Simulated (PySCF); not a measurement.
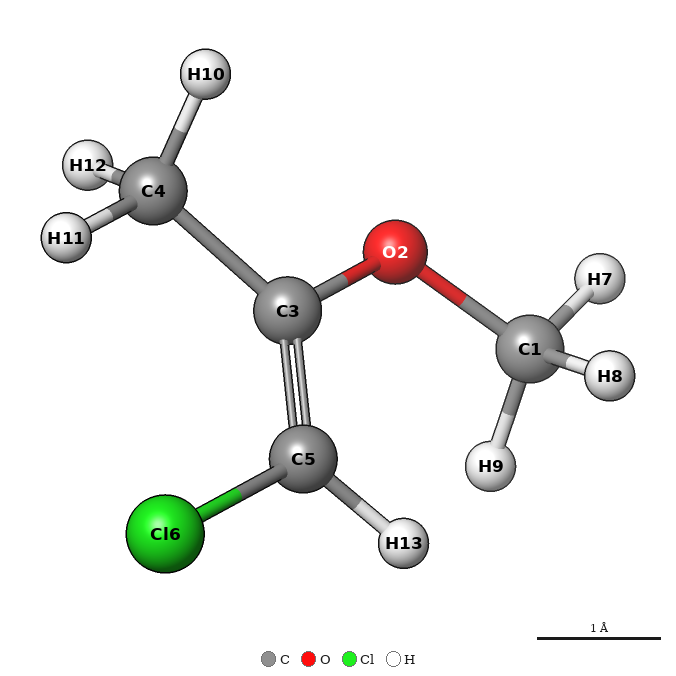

The geometry was computed by an optimisation with PBE0-D3(BJ)/def2-SVP. No frequency run is at hand to confirm it as a minimum.

Question: What is the geometry at O2?

Answer: O2 has 2 neighbours (C1 at 1.40, C3 at 1.35 Å); the arrangement is bent.

Question: What is the geometry at C3?

Answer: C3 has 3 neighbours (O2 at 1.35, C4 at 1.49, C5 at 1.35 Å); the arrangement is trigonal planar.

Question: What is the geometry at C4?

Answer: C4 has 4 neighbours (C3 at 1.49, H10 at 1.10, H11 at 1.10, H12 at 1.10 Å); the arrangement is tetrahedral.

Question: Describe the coordination of atom 1.

Answer: C1 has 4 neighbours (O2 at 1.40, H7 at 1.10, H8 at 1.10, H9 at 1.10 Å); the arrangement is tetrahedral.

Question: Which bond is the longest?

Answer: C5–Cl6, 1.730 Å.

Question: What is the dihedral angle C4–C3–C5–Cl6?

Answer: 0° in size, that is syn (eclipsed).

Time and hardware: the PBE0-D3(BJ)/def2-SVP geometry optimisation behind this (13 atoms in its input) took 2.3 min on one thread (processor not recorded).
